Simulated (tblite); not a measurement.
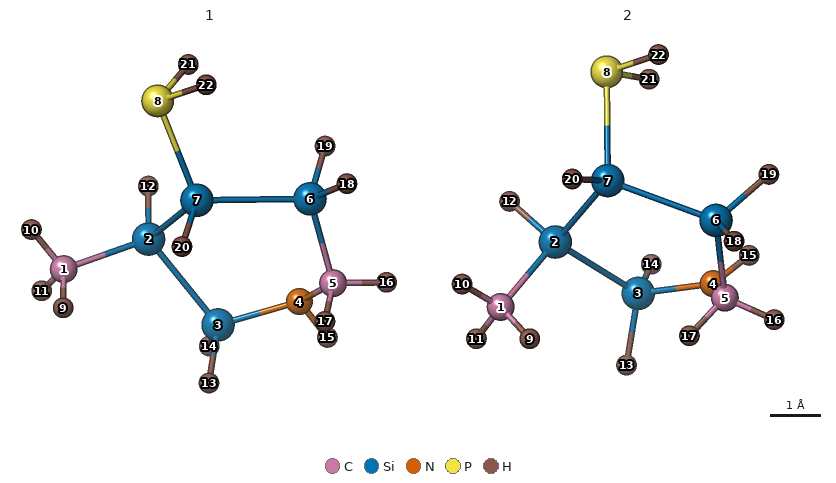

Two geometries of C2H14NPSi4, drawn at one scale. One is the start of a relaxation, the other its converged end. The picture is a ball-and-stick view, seen at a tilt.

These are results of GFN2-xTB geometry optimisation, gas phase in tblite 0.8.0, not measurements. 

Question: Which geometry has the lower energy?

Answer: Structure 2 is the relaxed one. Over 255 geometry steps the energy falls by 41.6 kJ/mol. The atom that moves furthest after the best rigid fit is H14 (1.79 Å). Largest moves by element: H 1.79 Å, P 1.48 Å, C 1.06 Å, Si 0.87 Å, N 0.37 Å. Some distances before and after: C1–Si2 1.845 → 1.910 Å, Si2–Si7 2.309 → 2.365 Å, C5–Si6 1.872 → 1.926 Å, Si2–Si3 2.292 → 2.340 Å. Bond angles that change, for instance: Si3–N4–H15 106.9° → 120.6°, Si7–Si6–H18 109.7° → 117.6°, P8–Si7–H20 107.3° → 100.7°. Among other motions, torsion angles change about Si2–Si7 by about 65°, Si2–Si3 by about 60°, Si6–Si7 by about 50°.

The GFN2-xTB geometry optimisation behind this (22 atoms in its input) took 3.8 s of wall time on one thread of Arm Neoverse V1, with a peak memory of 0.18 GiB. The host was shared with other jobs, which can slow a run.
